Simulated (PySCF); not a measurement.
```
atom    x (Å)    y (Å)    z (Å)
  Cl   1.2733   1.8310   0.7641
   C   1.7031   0.5034  -0.3296
  Cl   3.1055  -0.3678   0.3126
   C   0.5186  -0.4636  -0.5127
   C  -0.1014  -0.8639   0.7959
   C  -1.3239  -0.3694   0.8648
   C  -1.6391   0.3761  -0.3929
   O  -0.5119   0.1720  -1.2384
   H   1.9862   0.9477  -1.2857
   H   0.8903  -1.3209  -1.0931
   H   0.4380  -1.4340   1.5265
   H  -2.0276  -0.4505   1.6707
   H  -2.5297  -0.0092  -0.9024
   H  -1.7821   1.4486  -0.2019
```

Geometry: GFN2-xTB.

Computed with PySCF 2.14.0, PBE0/pcSseg-1, SCF density, gas phase, non-relativistic.

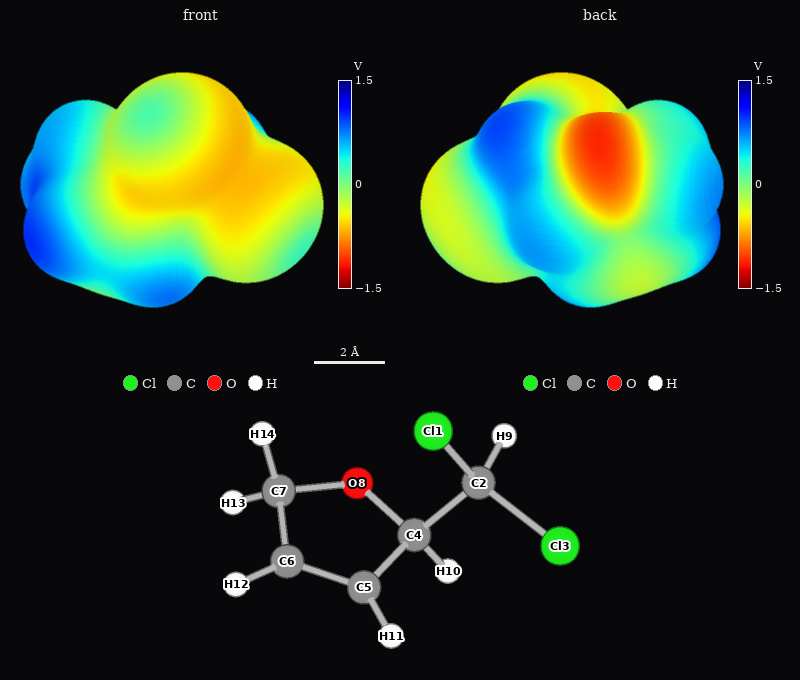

C₅H₆Cl₂O (SMILES ClC(Cl)[C@H]1C=CCO1). The molecular electrostatic potential painted on the density surface at 0.001 e/bohr³, seen from the front and from behind; red is negative and blue positive. The bare structure is drawn below in the same view.

**Which sites attract a positive test charge, and which a negative one?**

A positive charge is drawn to the negative regions and a negative charge to the positive ones. The most negative region (about −1.1 V) lies over O8, the most positive (about +1.0 V) over C7, H9 and H12. Cl1 shows a σ-hole: about +0.2 V at the tip opposite its bond, against about −0.5 V on its flanks. Cl3 shows a σ-hole: about +0.2 V at the tip opposite its bond, against about −0.3 V on its flanks. O8 is a likely acceptor of a hydrogen bond.

Run time: a run of the PBE0/pcSseg-1 NMR shielding calculation behind this (14 atoms in its input) took 37 s (wall time) on one thread of Intel Xeon Platinum 8488C, with a peak memory of 0.81 GiB. The host was shared, so the time is rough.
